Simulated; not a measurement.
# MoS: single-point calculation

MoS (F-43m, 2 atoms in the cell), computed with DFT PBEsol, scalar-relativistic, plane waves, PAW, spin-polarised.

The structure was built on a prototype by a generator; it need not be a known phase. Figures and captions count atoms from 1; the log counts them from 0 in places.

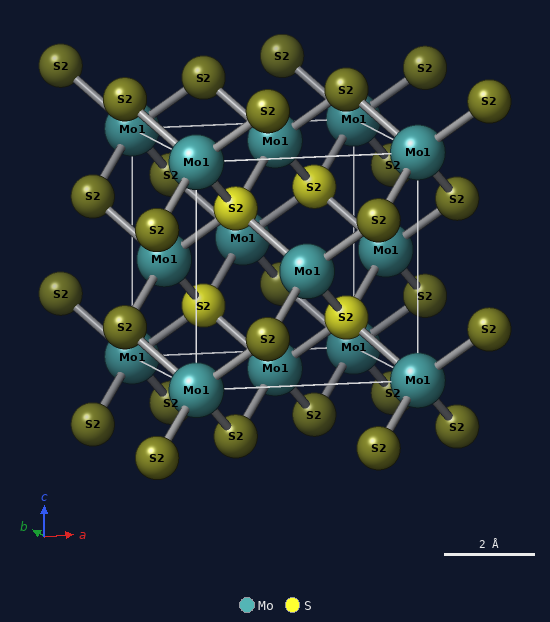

The structure as given in the input (ball-and-stick view of the cell 4 times as large as that of the calculation, set on its symmetry axes, seen slightly off an axis; neighbours outside the cell are drawn fainter; atoms are numbered from 1 in the order of the input). An atom can appear more than once, as a periodic image.

## Input
```yaml
crystal:
  lattice:
    - [0.0, 2.5661882583, 2.5661882583]
    - [2.5661882583, 0.0, 2.5661882583]
    - [2.5661882583, 2.5661882583, 0.0]
  atoms:
    - { symbol: Mo, position: [0.0, 0.0, 0.0], spin: 2.0 }
    - { symbol: S, position: [0.25, 0.25, 0.25] }
basis:
  ecutwfc: 420
kpoints:
  mp_grid: { grid: [6, 6, 6] }
hamiltonian:
  xc: pbesol
scf:
  occupations: { method: gaussian, width: 0.1 }
  lower_state_search: "off"
output:
  forces: true
  stress: true
  eigenvalues: true
  populations: true
magnetization:
  spin_polarized: true
```

Command:
```bash
dft run input.yaml --threads 1 --pin off --max-ram 2560MiB --backend cpu --events-out ev --progress --plain --runs-dir out
```

## What the program printed
```
Engine: dft, aarch64-unknown-linux-gnu
Pseudopotentials: kind: paw
Pseudopotential: Mo, paw, valence charge 14, recommended cutoff 420 eV (normal), Mo.paw
Pseudopotential: S, paw, valence charge 6, recommended cutoff 420 eV (normal), S.paw
Functional definition: PBEsol
  exchange = pbesol_x
  correlation = pbesol_c
Crystal: 2 atoms, lattice volume = 33.798 Å³
Basis set: ecut = 420 eV, 645 PW (Γ), exchange–correlation on 50×50×50 points (8 copies of the dense FFT grid, shifted against one another)
Bands: 15, of which v1, the nominal top of the filled ones, is band 10 counted from 1 (9 counted from 0)
Symmetry: 24 space group operations
Space group: F-43m (ITA 216), of the structure as read, at distance tolerance 3.2e-5 Å
Magnetic group: BNS 216.74 (UNI 1576), of the structure as read, at distance tolerance 3.2e-5 Å
k-points: 16 of 216 (time reversal used)
Non-local potential: Mo, projectors of the file, l = 0: 3, l = 1: 2, l = 2: 2, l = 3: 1
Non-local potential: S, projectors of the file, l = 0: 2, l = 1: 2, l = 2: 2
PAW form: soft (Blöchl's): semilocal exchange-correlation on the pseudo side does not see the compensation charge
PAW frozen core: Mo, regenerated for the run's functional, and the local potential with it (the file was generated under x = pbe(κ = 0.804, μ = 0.2195149727645171), c = pbe(β = 0.06672455060314922))
PAW frozen core: S, regenerated for the run's functional, and the local potential with it (the file was generated under x = pbe(κ = 0.804, μ = 0.2195149727645171), c = pbe(β = 0.06672455060314922))
PAW one-centre angular grid: Mo, 590 points (default); XC on 64 Gauss nodes
PAW one-centre angular grid: S, 110 points (default); XC on 64 Gauss nodes
Initial density: superposition of atomic densities (chi_scale 0.1, normalization cell)
Starting moments: Σ|m| = 2 μB on 1 of 2 sites
Initial wavefunctions: pseudopotential atomic-orbital guess
Functional: x = pbesol(κ = 0.804, μ = 0.12345679012345678), c = pbesol(β = 0.046)
SCF iter   1: F=—  HF=-5782.616102 eV  |F-HF|=—  |Δ(HF+E_count)|=         —  Δρ=8.09e-2 (↑8.09e-2 ↓4.23e-2)  dr2=2.50e0  dr2_m=8.53e-1  M=0.948 μB ∫|m|=0.977 μB  β_m=0.30  ethr=3.10e-3  ⟨swp⟩=5.3  Hψ=2819  notcnv=0
preconditioner: auto → Kerker (q_TF=auto, 2.500 Å⁻¹)  [metal: Δε(μ)=0.093 eV  Ē_g=10.424 eV  σ=0.100 eV  W_gap=0.41  n_scr=14 (ndim 8)  ℏωp=22.1 eV  f_vac=0.000  D(μ)=1.61/eV (n_scr^D=14)]
spin=Collinear: Kerker preconditioning applied to the charge; magnetization (m = ρ↑ − ρ↓) channel mixes plain (no charge-response kernel on spin).
SCF iter   2: F=—  HF=-5782.281890 eV  |F-HF|=—  |Δ(HF+E_count)|=   3.34e-1  Δρ=5.38e-2 (↑5.38e-2 ↓3.38e-2)  dr2=8.16e-1  dr2_m=4.59e-1  M=0.856 μB ∫|m|=0.891 μB  β_m=0.30  ethr=3.10e-3  ⟨swp⟩=2.2  Hψ=895  notcnv=0  defer=22
SCF iter   3: F=—  HF=-5782.149130 eV  |F-HF|=—  |Δ(HF+E_count)|=   1.33e-1  Δρ=3.10e-2 (↑2.66e-2 ↓3.10e-2)  dr2=5.44e-2  dr2_m=2.37e-1  M=0.796 μB ∫|m|=0.839 μB  β_m=0.30  ethr=3.10e-3  ⟨swp⟩=2.1  Hψ=761  notcnv=0  defer=22
SCF iter   4: F=—  HF=-5782.179678 eV  |F-HF|=—  |Δ(HF+E_count)|=   3.05e-2  Δρ=2.23e-2 (↑2.23e-2 ↓2.02e-2)  dr2=6.90e-3  dr2_m=1.39e-1  M=0.748 μB ∫|m|=0.784 μB  β_m=0.30  ethr=2.72e-4  ⟨swp⟩=2.2  Hψ=964  notcnv=0  defer=21
SCF iter   5: F=—  HF=-5782.201478 eV  |F-HF|=—  |Δ(HF+E_count)|=   2.18e-2  Δρ=1.68e-2 (↑1.68e-2 ↓1.68e-2)  dr2=1.16e-3  dr2_m=8.72e-2  M=0.675 μB ∫|m|=0.711 μB  β_m=0.30  ethr=3.45e-5  ⟨swp⟩=1.8  Hψ=586  notcnv=0  defer=21
SCF iter   6: F=—  HF=-5782.217585 eV  |F-HF|=—  |Δ(HF+E_count)|=   1.61e-2  Δρ=1.42e-2 (↑1.42e-2 ↓1.29e-2)  dr2=1.71e-3  dr2_m=5.70e-2  M=0.613 μB ∫|m|=0.646 μB  β_m=0.30  ethr=5.81e-6  ⟨swp⟩=2.0  Hψ=781  notcnv=0  defer=21
SCF iter   7: F=—  HF=-5782.228116 eV  |F-HF|=—  |Δ(HF+E_count)|=   1.05e-2  Δρ=1.14e-2 (↑1.11e-2 ↓1.14e-2)  dr2=1.23e-4  dr2_m=3.93e-2  M=0.550 μB ∫|m|=0.582 μB  β_m=0.30  ethr=5.81e-6  ⟨swp⟩=2.2  Hψ=703  notcnv=0  defer=21
SCF iter   8: F=—  HF=-5782.236260 eV  |F-HF|=—  |Δ(HF+E_count)|=   8.14e-3  Δρ=9.33e-3 (↑9.28e-3 ↓9.33e-3)  dr2=1.23e-5  dr2_m=2.68e-2  M=0.503 μB ∫|m|=0.533 μB  β_m=0.30  ethr=6.13e-7  ⟨swp⟩=2.0  Hψ=693  notcnv=0  defer=21
Mixer restart at iter 8: flushing history
spin-set hold released at iteration 8 (site moments contracting): the magnetisation degrees of freedom join the quasi-Newton model from the next iteration; the mixer history was flushed
SCF iter   9: F=—  HF=-5782.242189 eV  |F-HF|=—  |Δ(HF+E_count)|=   5.93e-3  Δρ=7.62e-3 (↑7.54e-3 ↓7.62e-3)  dr2=1.62e-5  dr2_m=1.78e-2  M=0.471 μB ∫|m|=0.497 μB  β_m=0.51  ethr=6.17e-8  ⟨swp⟩=3.2  Hψ=898  notcnv=0  defer=21
SCF iter  10: F=—  HF=-5782.255582 eV  |F-HF|=—  |Δ(HF+E_count)|=   1.34e-2  Δρ=2.99e-3 (↑2.99e-3 ↓2.71e-3)  dr2=6.41e-5  dr2_m=2.51e-3  M=0.334 μB ∫|m|=0.346 μB  β_m=0.82  ethr=6.17e-8  ⟨swp⟩=3.1  Hψ=1089  notcnv=0  defer=21
SCF iter  11: F=—  HF=-5782.260977 eV  |F-HF|=—  |Δ(HF+E_count)|=   5.40e-3  Δρ=1.35e-3 (↑1.15e-3 ↓1.35e-3)  dr2=7.75e-5  dr2_m=4.74e-4  M=0.178 μB ∫|m|=0.182 μB  β_m=0.89  ethr=6.17e-8  ⟨swp⟩=3.1  Hψ=1127  notcnv=0  defer=21
SCF iter  12: F=—  HF=-5782.262150 eV  |F-HF|=—  |Δ(HF+E_count)|=   1.17e-3  Δρ=6.88e-4 (↑6.88e-4 ↓6.56e-4)  dr2=4.17e-5  dr2_m=1.31e-4  M=0.095 μB ∫|m|=0.096 μB  β_m=0.94  ethr=6.17e-8  ⟨swp⟩=3.2  Hψ=1152  notcnv=0  defer=21
SCF iter  13: F=—  HF=-5782.262439 eV  |F-HF|=—  |Δ(HF+E_count)|=   2.89e-4  Δρ=4.26e-4 (↑3.77e-4 ↓4.26e-4)  dr2=5.66e-6  dr2_m=4.91e-5  M=0.055 μB ∫|m|=0.056 μB  β_m=0.97  ethr=6.17e-8  ⟨swp⟩=2.8  Hψ=905  notcnv=0  defer=21
SCF iter  14: F=—  HF=-5782.262590 eV  |F-HF|=—  |Δ(HF+E_count)|=   1.51e-4  Δρ=2.04e-4 (↑2.04e-4 ↓1.94e-4)  dr2=4.20e-7  dr2_m=1.22e-5  M=0.025 μB ∫|m|=0.026 μB  β_m=0.99  ethr=2.83e-8  ⟨swp⟩=3.0  Hψ=925  notcnv=0  defer=20
SCF iter  15: F=—  HF=-5782.262620 eV  |F-HF|=—  |Δ(HF+E_count)|=   3.05e-5  Δρ=8.42e-5 (↑8.42e-5 ↓4.55e-5)  dr2=1.03e-6  dr2_m=1.19e-6  M=0.001 μB ∫|m|=0.001 μB  β_m=0.99  ethr=2.10e-9  ⟨swp⟩=3.4  Hψ=1074  notcnv=0  defer=20
iter 16 did not close the SCF: its close was put off for a magnetic moment that had not settled (scf_convergence_deferred on its scf_iter line)
SCF iter  16: F=-5782.262622 eV  HF=-5782.262622 eV  |F-HF|=2.18e-8  |Δ(HF+E_count)|=   1.76e-6  Δρ=1.02e-5 (↑8.09e-6 ↓1.02e-5)  dr2=6.02e-9  dr2_m=2.40e-8  M=-0.001 μB ∫|m|=0.001 μB  β_m=1.00  ethr=5.00e-10  ⟨swp⟩=6.4  Hψ=2333  notcnv=0
SCF iter  17: F=-5782.262622 eV  HF=-5782.262622 eV  |F-HF|=4.11e-10  |Δ(HF+E_count)|=   4.76e-8  Δρ=8.54e-7 (↑8.46e-7 ↓8.54e-7)  dr2=1.14e-9  dr2_m=8.86e-12  M=-0.000 μB ∫|m|=0.000 μB  ethr=3.01e-11  ⟨swp⟩=1.9  Hψ=1548  notcnv=0
WARN: the starting moments were not kept: the SCF closed with an absolute magnetisation of 1.3e-5 μB, where they sum to 2 μB in size (1 site). That is at most 0.1 of that sum. Measured as dr2_m measures the in/out step, that magnetisation stands 3.8e-11 eV from none, at or under the dr2_threshold of 1.0e-7 eV: it is no larger than a step whose dr2_m would equal this threshold. The system may hold no moment; this SCF shows only that its start led to no more than that. To try another start: raise the starting moments (crystal.atoms[].spin, magnetization.per_species, magnetization.initial_magnetization, or on a non-collinear deck that types none of these the spinor_matrix: blocks that start its atoms; where the total moment is fixed, keep their sum and leave initial_magnetization as it is; typed ones take the place of any that the run laid by itself, positive ones on a crystal's lanthanoids without a Hubbard term where scf.initial_density.shell_occupations: [] is typed) or, if the notice of its spin-set hold's release reads "site moments contracting" or "site moments show no strong build", lengthen the hold (scf.mixing.spin_hold: { on: { confirm: 4 } }). Each may lead to a state that holds a moment. A second SCF, from the converged charge density, with the starting moments and any scf.initial_density.shell_occupations laid on it anew, would have followed, and was not run: the deck does not ask for one (magnetization.retry_lost_moments is false, the default). To let it run, set magnetization.retry_lost_moments: true and run the deck again, where that key's refused combinations let it; where memory then withholds it, that run's warning says so.
SCF 1 converged in 17 iterations: F = -5782.262622 eV  dr2 = 1.14e-9
  greatest PAW one-centre occupation: 0.999 electrons in one spin orbital (limit 2), on the Mo atom at site 0 (counted from 0), in its partial waves of l = 0
```

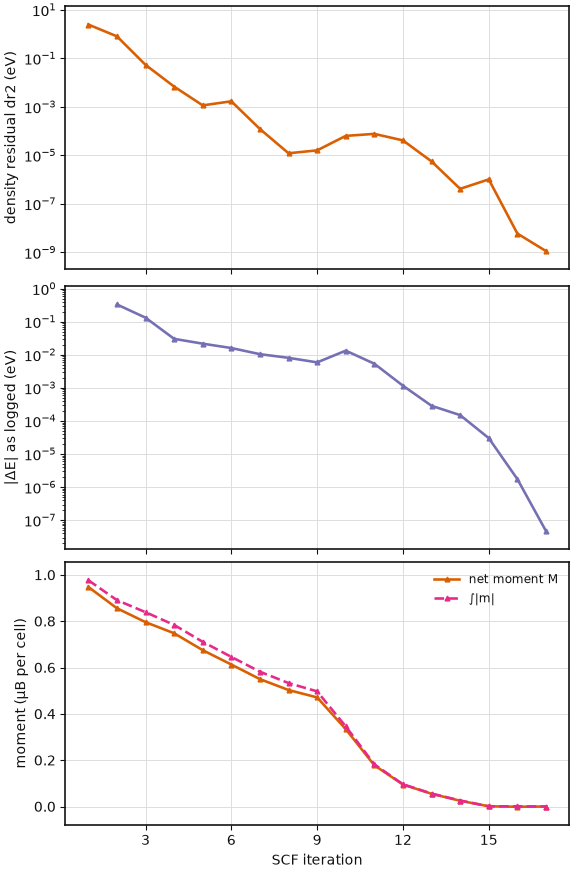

Convergence of the self-consistent field: density residual dr2, size of the energy change and magnetic moment against the SCF iteration. The residual falls unevenly and jumps up by a factor of two or more 2 times on the way down. The net moment goes from 0.9 to 0.0 μB per cell, and ∫|m| falls to zero.

```
SCF converged after 17 iterations
Magnetization: -0.0000 μB (10.0000 up, 10.0000 down)
Absolute magnetization: 0.0000 μB (∫|ρ↑−ρ↓|, with the PAW one-centre terms)
Spin contamination: 0.0000 ħ² per cell (⟨S²⟩ above its minimum at these occupations)
Per-site moments (μB) at R_I (Å): [(-7.26231641962063e-6, 0.9167334918147213), (-1.017875759430761e-6, 0.9167334918147213)]
Free energy (F): -5782.262622 eV
Harris-Foulkes:  -5782.262622 eV  (|F-HF|=4.11e-10)
Internal energy: -5782.246734 eV  (E = F + TS)
E sigma→0 (E₀):  -5782.254678 eV
Entropy (-TS):   -0.015888 eV (-7.944 meV/atom)
Fermi energy:    13.958170 eV
--- Per-component energies (eV) ---
  E_band       = -118.964154
  E_kinetic    = 559.449047
  E_local      = -1269.149119  (includes V_loc(G=0)·N_el)
  E_nonlocal   = 175.817495
  E_hartree    = 443.135855
  E_xc         = -280.915645
  E_vxc        = -319.073895  (∫ρ·V_xc dr)
  E_paw        = -3729.692386  (= ΣΔE_a)
  E_vpaw       = -152.279050  (= ΣTr[D̂ρ^β])
  E_aug_tail   = 0.000047  (compensation charges beyond the density's cutoff)
  E_ewald      = -1681.163278
  E_core_change = 0.271249  (= ΣΔE_core)
  E_smearing   = -0.015888  (= −TS)
  E_closure    = 0.000000  (closes the sum)
  Σ components = -5782.262622   (vs F -5782.262622, Δ=0.00e0)
--- Forces (eV/Å), atoms counted from 1 ---
  atom   1  Mo     0.00000000    -0.00000000     0.00000000
  atom   2  S      0.00000000     0.00000000     0.00000000
  max |Σ_I F_I| component: 2.20e-16 eV/Å
--- Stress (GPa, compression-positive) ---
       15.307960       0.000000       0.000000
        0.000000      15.307960      -0.000000
        0.000000      -0.000000      15.307960
  P = ⅓ Tr σ = 15.3080 GPa (153.080 kbar)
--- Band table (eV; the first three rows and the last of 32) ---
  k-point 0 ↑: bands = ["-46.6529", "-20.8716", "-20.8716", "-20.8716", "-1.4711", "7.8377", "7.8377", "7.8377", "13.1216", "13.1216", "15.7996", "19.0275", "19.0275", "19.0275", "23.0732"]
  k-point 1 ↑: bands = ["-46.6499", "-20.9181", "-20.8781", "-20.8781", "-1.2149", "7.5849", "8.0032", "8.0032", "12.9961", "12.9961", "16.5909", "18.3216", "19.0549", "19.0549", "21.4847"]
  k-point 2 ↑: bands = ["-46.6438", "-21.0094", "-20.8908", "-20.8908", "-0.7041", "7.4341", "8.2803", "8.2803", "13.2016", "13.2016", "15.2258", "17.8617", "17.8617", "18.7222", "21.2647"]
  k-point 15 ↓: bands = ["-46.6368", "-21.0334", "-20.9566", "-20.9353", "-0.1139", "7.2011", "8.8266", "9.6097", "11.5808", "13.0645", "14.5158", "15.4488", "16.8332", "21.9917", "23.1477"]
--- Löwdin populations: 2 sites ---
  site symbol       q [e]    m [muB]
     0     Mo     14.0639    -0.0000
     1      S      5.7131    -0.0000
  spilling = 0.011148 (of n_electrons = 20.000000)
```

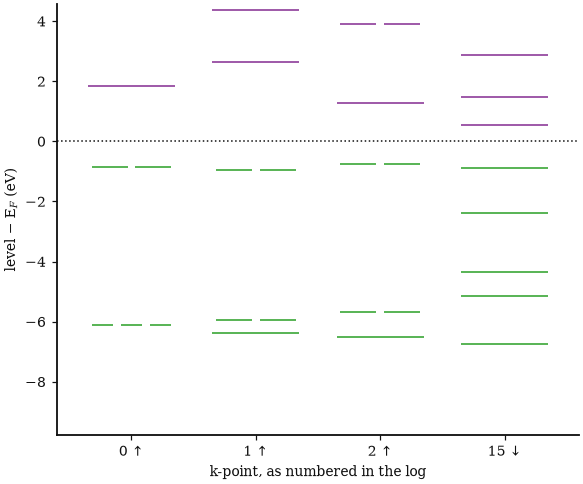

Kohn–Sham levels near the Fermi level (dotted) at the few k-points that the log prints; levels within 0.02 eV of each other stand side by side. The system is metallic on the full mesh.

## Results in brief

```tsv
quantity	value
outcome	converged
space group (tolerance 0.01 Å)	F-43m (216)
electrons treated	20
free energy	−5782.2626 eV
Fermi energy	13.958 eV
gap on the k-point mesh	none (metallic)
net moment of the cell	0.00 μB
integrated absolute moment	0.00 μB
pressure	15.31 GPa
largest force (length of the vector)	under 0.001 eV/Å
hardware	1 thread of Arm Neoverse V1, 24 GiB of memory available, shared host
wall time	3.5 s
peak memory	0.27 GiB
```

## Remarks

The program warns: some starting moments were not kept. The cell is under a pressure of 15.3 GPa at this level, so it is not at its equilibrium volume.
